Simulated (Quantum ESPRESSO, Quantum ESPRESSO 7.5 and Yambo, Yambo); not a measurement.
# InO (GaSe-type monolayer): a self-consistent loop beyond G0W0, cycle by cycle

Wanted: G0W0 and self-consistent gaps of InO (GaSe-type monolayer).

Program: Quantum ESPRESSO 7.5 and Yambo 5.3.0. Level of theory: PBE and many-body steps on it, plane waves. Results are calculated unless marked as measured.

### 1. Starting point

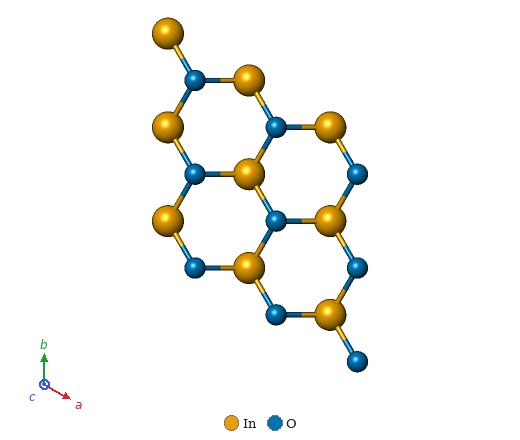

The cell as given, from above (indium orange, oxygen blue). 3×3×1 cells are drawn.

The cell holds 4 atoms: 2 In and 2 O. Its edges and angles: a = 3.447 Å, b = 3.447 Å, c = 18.000 Å, α = 90.0°, β = 90.0°, γ = 120.0°. Vacuum lies along c.

The structure was relaxed with PBE. The runs that relaxed it are not among those shown.

### 2. Empty states on the mesh, 6×6×1 mesh, 56 bands

This step: Quantum ESPRESSO 7.5; DFT, PBE, plane waves, norm-conserving pseudopotentials.

The sums over transitions need many empty states on a uniform mesh; this step solves for them.

pw.in reads:

```
&control
  calculation = 'nscf'
  prefix = 'x'
  outdir = 'o'
  pseudo_dir = 'pseudo'
/
&system
  ibrav = 0
  nat = 4
  ntyp = 2
  ecutwfc = 72.0
  nbnd = 56
  force_symmorphic = .true.
/
&electrons
  conv_thr = 1e-9
  electron_maxstep = 80
  diago_full_acc = .true.
  diago_thr_init = 5e-6
/
ATOMIC_SPECIES
  In 114.82 In.upf
  O 15.999 O.upf
CELL_PARAMETERS angstrom
  3.4472037363 -0.0000000001 0.0000000000
  -1.7236018681 2.9853660077 0.0000000000
  0.0000000000 0.0000000000 18.0000000000
ATOMIC_POSITIONS crystal
  In 0.3333333333 0.6666666667 0.5793037017
  In 0.3333333333 0.6666666667 0.4206962983
  O 0.6666666667 0.3333333333 0.6232574591
  O 0.6666666667 0.3333333333 0.3767425409
K_POINTS automatic
  6 6 1 0 0 0
```

The run is started by

```console
$ OMP_NUM_THREADS=1 mpirun -n 4 pw.x -nk 4 -in pw.in > pw.out
```

The program printed:

```text
Program PWSCF v.7.5 starts

     This program is part of the open-source Quantum ESPRESSO suite
     for quantum simulation of materials; please cite
         "P. Giannozzi et al., J. Phys.:Condens. Matter 21 395502 (2009);
         "P. Giannozzi et al., J. Phys.:Condens. Matter 29 465901 (2017);
         "P. Giannozzi et al., J. Chem. Phys. 152 154105 (2020);
     in publications or presentations arising from this work. More details at

     Atomic positions and unit cell read from directory:
     o/x.save/

     Message from routine setup:
[...]
k = 0.0000 0.3849 0.0000 ( 12889 PWs)   bands (ev):

[...]
15.3554  16.0263  16.6229  17.0820  17.4324  17.6774  18.1688  18.3212
    18.6089  18.7501  18.9924  19.1649  19.3008  19.8507  20.1784  20.5080

          k =-0.0000-0.5774 0.0000 ( 12924 PWs)   bands (ev):

     [... further k-points ...]

     highest occupied, lowest unoccupied level (ev):    -1.0892   -0.7019

     XML data file, pseudopotentials, collected wavefunctions

=------------------------------------------------------------------------------=
   JOB DONE.
=------------------------------------------------------------------------------=
```

Run time: 13 s. Hardware: 4 MPI ranks of Arm Neoverse V2, shared host; peak memory 0.6 GiB.

Numbers from this step:

* gap: 0.3872 eV
* k of the valence top: 0.3333, 0.3333, 0
* k of the conduction bottom: 0, 0, 0
* least direct gap: 1.116 eV
* k points computed: 7
* lowest point of the top converged band, above the valence top: 21.60 eV

On this mesh the gap is 0.387 eV.

The density comes from a self-consistent run that is not shown.

### 3. Conversion and set-up

This step: Yambo 5.3.0; conversion and set-up on PBE, plane waves, norm-conserving pseudopotentials.

The states are converted to the many-body program's format and the q mesh is built.

The run is started by

```console
$ (cd o/x.save; p2y > p2y.log; mv SAVE ../..); yambo > setup.log
```

The program printed:

```text
 Yambo, version 5.3.0

 [02] CORE Variables Setup
 =========================

  [02.01] Unit cells
  ==================

  Cell kind             :  HCP
  Atoms in the cell     :  In  O
  number of In atoms    :  2
  number of O  atoms    :  2

  List of atomic masses
  Mass of In    :  114.8200
  Mass of O     :  15.99900

  List of atomic coordinates    : [cc]
  In1       : -0.26272E-09   3.7610       19.705      order 1
  In2       : -0.26272E-09   3.7610       14.310      order 2
  O1       :   3.25714   1.88051  21.20015  order 3
[...]
BZ  Q-points                                      :   36

 K/Q-points units:
 rlu = crystal or reduced units; cc = cartesian coordinates; iku = interal k-units

 Q [1]          [rlu]:  0.000000  0.000000  0.000000
 Q [2]          [rlu]:  0.11980E-16  0.16667       0.0000
 Q [3]          [rlu]:  0.23960E-16  0.33333       0.0000
 Q [4]          [rlu]: -0.35939E-16 -0.50000       0.0000
 Q [5]          [rlu]:  0.166667  0.166667  0.000000
 Q [6]          [rlu]:  0.166667  0.333333  0.000000
 Q [7]          [rlu]:  0.333333  0.333333  0.000000

  [03.01] X indexes
  =================

   [03.01.01] Sigma indexes
   ========================

 [06] Game Over & Game summary
```

### 4. G0W0

Now the one-shot GW correction: screening in the RPA, then the self-energy of the levels asked for.

This step: G0W0 on PBE, plane waves, norm-conserving pseudopotentials.

gw1.in reads:

```
HF_and_locXC
gw0
dyson
ppa
em1d
rim_cut
rim_w
RandQpts= 3000000
RandGvec= 100 RL
CUTGeo= "slab z"
RandGvecW= 9 RL
EXXRLvcs= 72 Ry
VXCRLvcs= 288 Ry
Chimod= "HARTREE"
% BndsRnXp
 1 | 56 |
%
NGsBlkXp= 5.5 Ry
% LongDrXp
 1 | 1 | 0 |
%
% GbndRnge
 1 | 56 |
%
DysSolver= "n"
ExtendOut
PPAPntXp= 27.21138 eV
% QPkrange
 1 | 7 | 13 | 25 |
%
```

The run is started by

```console
$ OMP_NUM_THREADS=1 mpirun -n 4 yambo -F gw1.in -J gw1 -C gw1 > gw1.log
```

The program printed:

```text
 Yambo, version 5.3.0

 [02] CORE Variables Setup
 =========================

  [... cell, symmetries and grids as in the set-up ...]

  [02.05] Energies & Occupations
  ==============================

  [X] === General ===
  [X] Electronic Temperature                        :  0.000000  0.000000 [eV K]
  [X] Bosonic    Temperature                        :  0.000000  0.000000 [eV K]
  [X] Finite Temperature mode                       : no
  [X] El. density                                   :  0.20514E+24 [cm-3]
  [X] Fermi Level                                   : -1.089190 [eV]

  [X] === Gaps and Widths ===
  [X] Conduction Band Min                           :  0.387246 [eV]
  [X] Valence Band Max                              :  0.000000 [eV]
  [X] Filled Bands                                  :  19
  [X] Empty Bands                                   :   20   56
  [X] Direct Gap                                    :  1.115911 [eV]
  [X] Direct Gap localized at k                     :  1
  [X] Indirect Gap                                  :  0.387246 [eV]
  [X] Indirect Gap between kpts                     :   7   1
  [X] Last valence band width                       :  0.728665 [eV]
  [X] 1st conduction band width                     :  2.931846 [eV]

 [03] Transferred momenta grid and indexing
 ==========================================

 IBZ Q-points                                      :   7
 BZ  Q-points                                      :   36

 K/Q-points units:
 rlu = crystal or reduced units; cc = cartesian coordinates; iku = interal k-units

 Q [1]          [rlu]:  0.000000  0.000000  0.000000
 Q [2]          [rlu]:  0.11980E-16  0.16667       0.0000
 Q [3]          [rlu]:  0.23960E-16  0.33333       0.0000
 Q [4]          [rlu]: -0.35939E-16 -0.50000       0.0000
 Q [5]          [rlu]:  0.166667  0.166667  0.000000
 Q [6]          [rlu]:  0.166667  0.333333  0.000000
 Q [7]          [rlu]:  0.333333  0.333333  0.000000

 [04] Coloumb potential Random Integration (RIM)
 ===============================================

 Performing RIM of v_slab

  [04.01] RIM initialization
  ==========================

  * Diagonal components only detected *

  8 x (sBL volume)        :  0.044095 [a.u.]
  sBZ random points       :  3000000
  Points outside the sBZ  :  24000829
  RL volume               :  0.198429 [a.u.]
  Integrated volume       :  0.198423 [a.u.]

  [04.02] RIM integrals
  =====================

  Gamma point sphere radius             :  0.043585 [a.u.]
  Points outside the sphere             :  2398884
  [Int_sBZ(q=0) 1/q^2]*(Vol_sBZ)^(-1/3) =:  7.623623
                                 should be <:  7.795600

  Summary of Coulomb integrals for non-metallic bands |Q|[au] RIM/Bare

  Q [1] 0.100000E-4 0.977939 * Q [2] 0.185623 1.075084
  Q [5] 0.321509 1.042061 * Q [3] 0.371246 1.033388
  Q [6] 0.491113 1.019959 * Q [4] 0.556869 1.015640
  Q [7] 0.643017 1.011648
  Non-periodic chartesian directions : none
  Optical renormalization            :  34.01507 [au]
  Polarizability dimension           : length

 [05] Coloumb potential CutOffslab
 =================================

 Cut directionsZ
 Slab Cutoff:Z
 Symmetry test passed : yes

 [06] Dipoles
 ============

  [06.01] Setup: observables and procedures
  =========================================

  [WARNING] [x,Vnl] slows the Dipoles computation. To neglect it rename the ns.kb_pp file

 [07] Dynamic Dielectric Matrix (PPA)
 ====================================

 [WR./gw1//ndb.pp]---------------------------------------------------------------
  Brillouin Zone Q/K grids (IBZ/BZ)                :    7   36    7   36
  RL vectors                                       :  15831 [WF]
  Coulomb cutoff potential                         : slab z
  Electronic Temperature                           :  0.000000 [K]
  Bosonic    Temperature                           :  0.000000 [K]
  PPA    diel. fun.  energies                      : Perdew, Burke & Ernzerhof(X)+Perdew, Burke & Ernzerhof(C)
[...]
<14|nlXC|14> = -21.38370  0.34814E-17 <14|lXC|14> = -16.30556  0.000000
 <15|nlXC|15> = -24.20591 -0.87861E-17 <15|lXC|15> = -19.72550  0.000000
 <16|nlXC|16> = -24.20591  0.58365E-17 <16|lXC|16> = -19.72552 -0.18882E-15
 <17|nlXC|17> = -24.20488 -0.38454E-17 <17|lXC|17> = -19.80917  0.000000
 <18|nlXC|18> = -24.20488  0.11021E-16 <18|lXC|18> = -19.80917 -0.18882E-15
[...]
Corrections @ K [2] :  [eV]
[...]
Corrections @ K [3] :  [eV]
[...]
Corrections @ K [4] :  [eV]
[...]
Corrections @ K [5] :  [eV]
[...]
Corrections @ K [6] :  [eV]
[...]
Corrections @ K [7] :  [eV]
[...]
<23|nlXC|23> = -7.857280  0.42586E-18 <23|lXC|23> = -13.01980  0.47204E-16
 <24|nlXC|24> = -7.642530 -0.96936E-18 <24|lXC|24> = -12.75984  0.000000
 <25|nlXC|25> = -3.891175  0.23587E-18 <25|lXC|25> = -8.080588 -0.47204E-16

  [08.01] Hartree-Fock occupations report
  =======================================

  [Hartree-Fock] === General ===
  [Hartree-Fock] Electronic Temperature             :  0.000000  0.000000 [eV K]
  [Hartree-Fock] Bosonic    Temperature             :  0.000000  0.000000 [eV K]
  [Hartree-Fock] Finite Temperature mode            : no
  [Hartree-Fock] El. density                        :  0.20514E+24 [cm-3]
  [Hartree-Fock] Fermi Level                        : -1.089190 [eV]

  [Hartree-Fock] === Gaps and Widths ===
  [Hartree-Fock] Conduction Band Min                :  2.838773 [eV]
  [Hartree-Fock] Valence Band Max                   : -2.388167 [eV]
  [Hartree-Fock] Filled Bands                       :  19
  [Hartree-Fock] Empty Bands                        :   20   56
  [Hartree-Fock] Direct Gap                         :  7.396939 [eV]
  [Hartree-Fock] Direct Gap localized at k          :  1
  [Hartree-Fock] Indirect Gap                       :  5.226940 [eV]
  [Hartree-Fock] Indirect Gap between kpts          :   7   1
  [Hartree-Fock] Last valence band width            :  2.169999 [eV]
  [Hartree-Fock] 1st conduction band width          :  4.332566 [eV]

 [09] Dyson equation: Newton solver
 ==================================

  [09.01] RIM-W interpolation
  ===========================

  [WARNING] RIM-W works only for 2D semiconductors with slab cutoff
  Found compatible q grid: 2D
  q_min[ 1 ]:  0.16667      0.38985E-11   0.0000     [rlu]
   0.166667  0.083333  0.000000 [iku]
  q_min[ 2 ]:  0.11980E-16  0.16667       0.0000     [rlu]
   0.55828E-11  0.16667       0.0000     [iku]
  G-vectors :   9
  G-vectors loaded:   65
  Number of interpolated frequencies:  2

  Evaluating coefficients q = 0
  Evaluating coefficients q = 0

  [09.02] RIM-W integrals
  =======================

  8 x (sBL volume)        :  0.044095 [a.u.]
  sBZ random points       :  3000000
  Points outside the sBZ  :  24000829
  RL volume               :  0.198429 [a.u.]
  Integrated volume       :  0.198423 [a.u.]

  [09.03] RIM integrals
  =====================

  Comparison between head Wc = W - v averages: < Wc > [au] RIM-W/RIM

   < -Wc [Q = 1] > 0.267357E-1 0.242656E-4 * < -Wc [Q = 2] > 0.003987 0.003791
   < -Wc [Q = 3] > 0.687019E-3 0.673102E-3 * < -Wc [Q = 4] > 0.228430E-3 0.225881E-3
   < -Wc [Q = 5] > 0.100464E-2 0.979848E-3 * < -Wc [Q = 6] > 0.327008E-3 0.323408E-3
   < -Wc [Q = 7] > 0.154153E-3 0.153279E-3

  Comparison between head Wc = W - v averages: < Wc > [au] RIM-W/RIM

   < -Wc [G = 1,G`=0] > 0.267357E-1 0.242656E-4 * < -Wc [G = 2,G`=0] >-0.002402 0.000000
   < -Wc [G = 3,G`=0] >-0.002402 0.000000 * < -Wc [G = 4,G`=0] > 0.489577E-4  0.00000
   < -Wc [G = 5,G`=0] > 0.489577E-4  0.00000 * < -Wc [G = 6,G`=0] > 0.140593E-3  0.00000
   < -Wc [G = 7,G`=0] > 0.140593E-3  0.00000 * < -Wc [G = 8,G`=0] >-0.370699E-4  0.00000
   < -Wc [G = 9,G`=0] >-0.370699E-4  0.00000

 [10] G0W0 (W PPA)
 =================

 [  GW  ] Bands range     :    1   56
 [GW/PPA] G damping       :  0.100000 [eV]

 QP @ state[ 1 ] K range:   1   7
 QP @ state[ 1 ] b range:  13  25

  Sc/G bands                                       :    1   56
  Sc/G damping                                     :  0.100000 ev
  Sc bands terminator                              : no
  Sx RL components                                 :  12973

  QP @ state[ 1 ] K range                          :   1   7
  QP @ state[ 1 ] b range                          :  13  25
  GF energies kind                                 : Perdew, Burke & Ernzerhof(X)+Perdew, Burke & Ernzerhof(C)
  GF WF`s kind                                     : Perdew, Burke & Ernzerhof(X)+Perdew, Burke & Ernzerhof(C)
  Xs energies kind                                 : Perdew, Burke & Ernzerhof(X)+Perdew, Burke & Ernzerhof(C)
  Xs WF`s kind                                     : Perdew, Burke & Ernzerhof(X)+Perdew, Burke & Ernzerhof(C)

 [14] Game Over & Game summary
```

Numbers from this step:

```yaml
g0w0_gap_on_the_mesh: 1.848 eV
starting_gap_on_the_mesh: 0.3872 eV
k_of_the_valence_top: 0.1667, 0.1667, 0
k_of_the_conduction_bottom: 0, 0, 0
least_direct_g0w0_gap_on_the_computed_points: 2.307 eV
z_at_the_valence_top: 0.7459
z_at_the_conduction_bottom: 0.7862
```

The gap on the mesh goes from 0.39 eV to 1.85 eV, a correction of +1.46 eV.

### 5. evGW0, cycle 1

This step: evGW0 on PBE, plane waves, norm-conserving pseudopotentials.

gw2.in, as its differences from gw1.in of step 4:

```diff
@@ -30 +30,2 @@
 %
+GfnQPdb= "E < ./gw1/ndb.QP"
```

The run is started by

```console
$ OMP_NUM_THREADS=1 mpirun -n 4 yambo -F gw2.in -J gw2,gw1_W -C gw2 > gw2.log
```

The program printed:

```text
 Yambo, version 5.3.0

 [02] CORE Variables Setup
 =========================

  [... cell, symmetries and grids as in the set-up ...]

  [02.05] Energies & Occupations
  ==============================

  [X] === General ===
  [X] Electronic Temperature                        :  0.000000  0.000000 [eV K]
  [X] Bosonic    Temperature                        :  0.000000  0.000000 [eV K]
  [X] Finite Temperature mode                       : no
  [X] El. density                                   :  0.20514E+24 [cm-3]
  [X] Fermi Level                                   : -1.089190 [eV]

  [X] === Gaps and Widths ===
  [X] Conduction Band Min                           :  0.387246 [eV]
  [X] Valence Band Max                              :  0.000000 [eV]
  [X] Filled Bands                                  :  19
  [X] Empty Bands                                   :   20   56
  [X] Direct Gap                                    :  1.115911 [eV]
  [X] Direct Gap localized at k                     :  1
  [X] Indirect Gap                                  :  0.387246 [eV]
  [X] Indirect Gap between kpts                     :   7   1
  [X] Last valence band width                       :  0.728665 [eV]
  [X] 1st conduction band width                     :  2.931846 [eV]

 [03] Transferred momenta grid and indexing
 ==========================================

 IBZ Q-points                                      :   7
 BZ  Q-points                                      :   36

 K/Q-points units:
 rlu = crystal or reduced units; cc = cartesian coordinates; iku = interal k-units

 Q [1]          [rlu]:  0.000000  0.000000  0.000000
 Q [2]          [rlu]:  0.11980E-16  0.16667       0.0000
 Q [3]          [rlu]:  0.23960E-16  0.33333       0.0000
[...]
[G+QP] Indirect Gap                               :  1.848011 [eV]
  [G+QP] Indirect Gap between kpts                  :   5   1
  [G+QP] Last valence band width                    :  0.459030 [eV]
  [G+QP] 1st conduction band width                  :  3.176618 [eV]

  [coarse-grid] Minimum Bare Gap        [ev]:  0.387246
  [coarse-grid] Minimum Gap Correction  [ev]:  1.460765

  Eqp @ K [1]
  -19.11490 -19.09278 -14.62912 -14.62912 -14.58171 -14.58171 -14.55032 -14.34391
  -14.34391 -14.16112 -14.16112 -14.01744  -6.31237  -2.85612  -1.21808  -1.21750
  -1.152576 -1.152044 -0.459030  1.848011  4.584808  6.310636  6.940677  7.924464
[...]
Eqp @ K [2]
[...]
Eqp @ K [3]
[...]
Eqp @ K [4]
[...]
Eqp @ K [5]
[...]
Eqp @ K [6]
[...]
Eqp @ K [7]
[...]
10.38928  10.17791  10.96460  11.42177  12.38353  12.46755  12.71324  12.75529
   13.30056  13.46575  13.50799  13.71414  13.81963  14.81196  15.03511  15.57042

 [08] Dipoles
 ============

  [08.01] Setup: observables and procedures
  =========================================

 [09] Dynamic Dielectric Matrix (PPA)
 ====================================

  Sc/G bands                                       :    1   56
  Sc/G damping                                     :  0.100000 ev
  Sc bands terminator                              : no
  Sx RL components                                 :  12973

  QP @ state[ 1 ] K range                          :   1   7
  QP @ state[ 1 ] b range                          :  13  25
  GF energies kind                                 : Perdew, Burke & Ernzerhof(X)+Perdew, Burke & Ernzerhof(C)+ E < ./gw1/ndb.QP + @E Fit
  GF WF`s kind                                     : Perdew, Burke & Ernzerhof(X)+Perdew, Burke & Ernzerhof(C)
  Xs energies kind                                 : Perdew, Burke & Ernzerhof(X)+Perdew, Burke & Ernzerhof(C)
  Xs WF`s kind                                     : Perdew, Burke & Ernzerhof(X)+Perdew, Burke & Ernzerhof(C)

 [16] Game Over & Game summary
```

Numbers from this step:

| Property | Result |
| --- | --- |
| quasiparticle gap on the mesh | 1.989 eV |
| gap of the density functional on the mesh | 0.3872 eV |
| k of the valence top | 0.1667, 0.1667, 0 |
| k of the conduction bottom | 0, 0, 0 |
| least direct quasiparticle gap on the computed points | 2.444 eV |
| Z at the valence top | 0.7459 |
| Z at the conduction bottom | 0.8076 |

Against G0W0 in Yambo (6×6×1 mesh, 56 bands, screening to 74.8 eV, Godby-Needs plasmon pole), the gap moves by +0.141 eV.

The program's own table gives 2.207 eV, which is too large where the input levels are shifted: this version takes Σc at the unshifted level E₀, yet steps from the shifted one. The value above is the Newton step from E₀, E₀ + Z(Σc + Σx − Vxc), rebuilt from the printed columns.

[end of part 1 of 2]

[Paths, hosts, dates, memory and timing lines, banners, echoed tables and standing remarks are left out of the program output.]

[Logs are printed without paths, hosts, clocks, repeated set-up lines and the standing remarks that a program may print on its own settings, such as how far it seeks lower states.]

[Runs of the session that timed out or met a known fault of the program may be left out.]

[Hosts, paths, dates, database ids (printed as entryN), source tags and the programs' standing remarks are cut or masked in the printed files.]
